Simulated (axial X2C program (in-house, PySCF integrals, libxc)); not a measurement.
# Relativistic diatomic calculation, with input and output: MoSe

System: MoSe, single determinant with Ω = 1.
Method: PBE0, two-component X2C with atomic mean-field Coulomb and Gaunt terms, Mo dyall-cv3z, Se dyall-cv3z (cores contracted) (axial X2C program (in-house, PySCF integrals, libxc)).

## Key numbers

| quantity | value |
| --- | --- |
| outcome | converged |
| bond length rₑ | 2.282 Å |
| ωₑ | 307.6 cm⁻¹ |
| energy at the minimum | −6475.39588 hartree |
| depth below the fragments | 3.06 eV |
| hardware | 1 thread of Arm Neoverse V1, 24 GiB of memory available, shared host |
| wall time | 21 s |
| peak memory | 0.85 GiB |

## Notes

Caveats: 5 of the 10 points asked for were kept.

## Input file
```
{"zs": [42, 34], "q": 0, "bas": ["dyall-cv3z", "dyall-cv3z"], "levels": ["PBE0", "HF", "TPSSh"], "cc": true, "r0": 2.28, "thr": -1.0, "nmax": 90, "npts": 10, "nst": 2, "ntry": 6}
```

The line is the task of a batch: nuclear charges, charge, bases, the levels to run, a first guess of the distance and further settings. This report covers PBE0 with spin-orbit coupling. The log is that of the reference distance 2.296 Å.

Launched within a batch (the task file carries these settings):
```bash
python <driver script> task.json out
```

## Log
```
two-component X2C + atomic mean field  PBE0
basis functions 256  fitting functions 1271  grid points 5798
iter        total energy     max residual
   1      -6474.804560421     3.05e+00
   2      -6475.392597381     3.69e-02
   3      -6475.393965142     1.15e-02
   4      -6475.394743838     1.25e-02
   5      -6475.394879338     6.90e-03
   6      -6475.395771147     5.02e-03
   7      -6475.395820041     1.54e-03
   8      -6475.395825492     1.90e-04
   9      -6475.395825844     1.66e-04
  10      -6475.395825999     2.71e-05
  11      -6475.395826046     3.15e-05
  12      -6475.395826052     1.24e-05
converged
one-electron -9616.41149075  Coulomb 3027.51226639  exact exchange -52.34258252  xc functional -160.48235363  nuclear repulsion 329.12241167  atomic mean-field constant -2.79407720
```

## The points of the curve

```csv
R (Å),E (hartree),"dipole (D; origin at the first atom, positive when the second is positive)",highest filled (eV),lowest empty (eV)
2.158,−6475.390462,−3.81,−5.18,−3.10
2.227,−6475.394952,−4.08,−5.27,−3.21
2.296,−6475.395826,−4.30,−5.34,−3.29
2.376,−6475.393775,−4.51,−5.40,−3.36
2.457,−6475.389636,−4.66,−5.45,−3.39
```

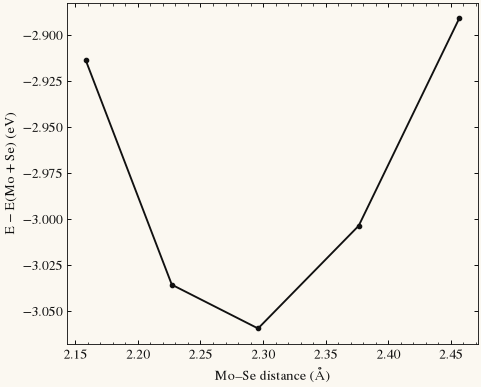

Energy at 5 bond lengths, for one set of occupations held fixed; the line joins the points. A polynomial of degree 3 through 5 points gives rₑ = 2.282 Å, ωₑ = 307.6 cm⁻¹ and Bₑ = 0.07358 cm⁻¹. The minimum lies 3.06 eV below Mo + Se, each computed as one determinant at the same level.

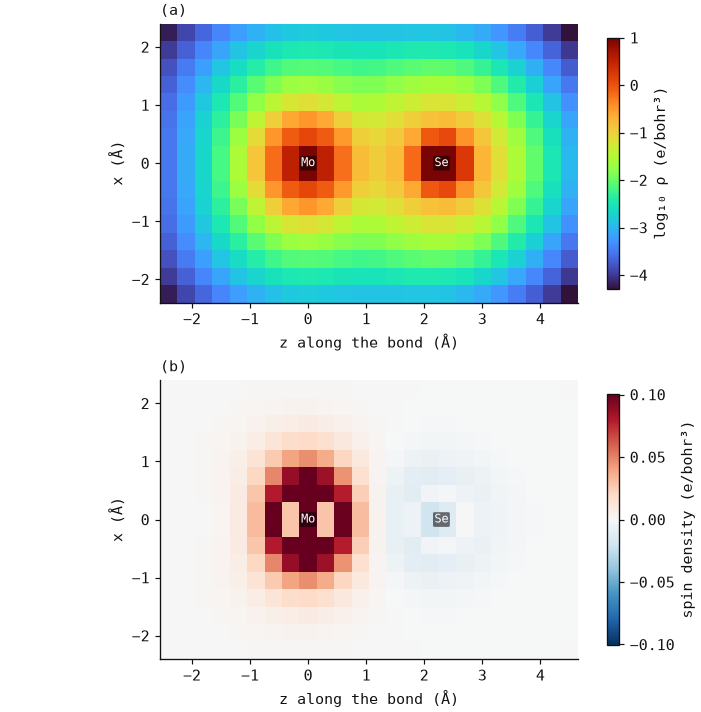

(a) electron density on a logarithmic scale; (b) spin density, in a plane that holds the axis, at 2.30 Å, on points 0.3 Å apart (one half computed, the other mirrored); the structure near the nuclei is finer than these points.

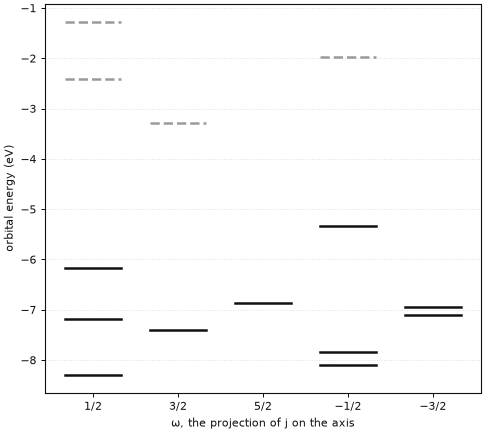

Orbital energies near the frontier at 2.30 Å, filled (solid) and empty (dashed). The highest filled spinor (−1/2; 47 % Se p, 32 % Mo d) lies at −5.34 eV, the lowest empty one (3/2; 44 % Se p, 31 % Mo d) at −3.29 eV.
